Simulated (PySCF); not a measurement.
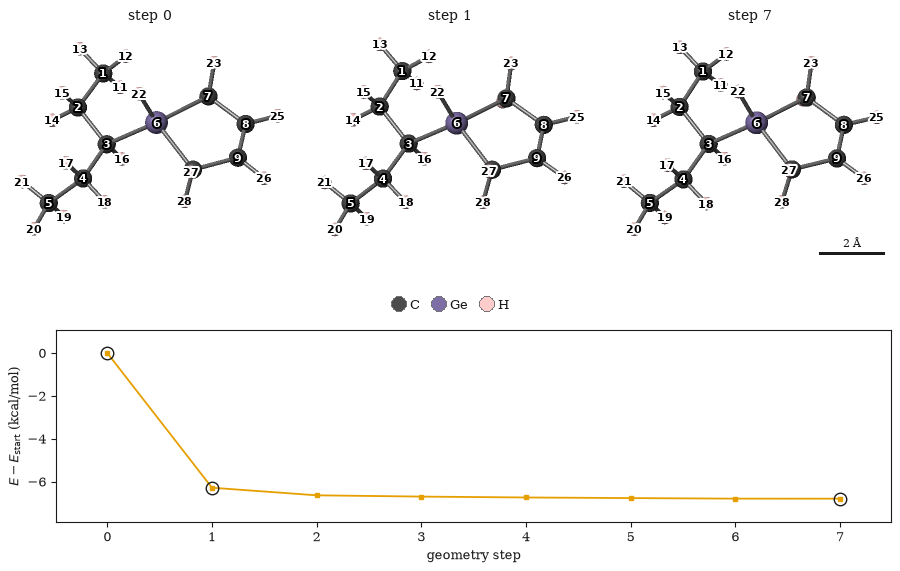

Frames of a relaxation of C9H18Ge, marked on the history of the run. Style: ball-and-stick. Shown at a tilt.

The start comes from GFN2-xTB. Its atoms were then displaced at random by about 0.01 Å.

Theory: PBE0-D3(BJ)/def2-SVP geometry optimisation, gas phase (PySCF 2.14.0, density-fitted response routines). 

**Describe the path.**

The atom that moves furthest after the best rigid fit is an H atom (0.13 Å). Largest moves by element: H 0.13 Å, C 0.08 Å, Ge 0.02 Å. Some distances before and after: C–Ge 2.037 → 1.975 Å, C–H 1.059 → 1.104 Å, C–H 1.145 → 1.100 Å, C–C 1.561 → 1.524 Å. Bond angles that change, for instance: C–Ge–C 119.1° → 116.1°, H–C–H 108.4° → 105.5°, C–C–Ge 107.2° → 110.0°. The energy falls by 6.79 kcal/mol in 7 geometry steps. Cost: 16 min on 1 thread of Intel(R) Xeon(R) Processor @ 2.50GHz (shared host). From step 0 to 1: an H atom moves most (0.26 Å), energy −6.28 kcal/mol. From step 1 to 7: an H atom moves most (0.18 Å), energy −0.51 kcal/mol.
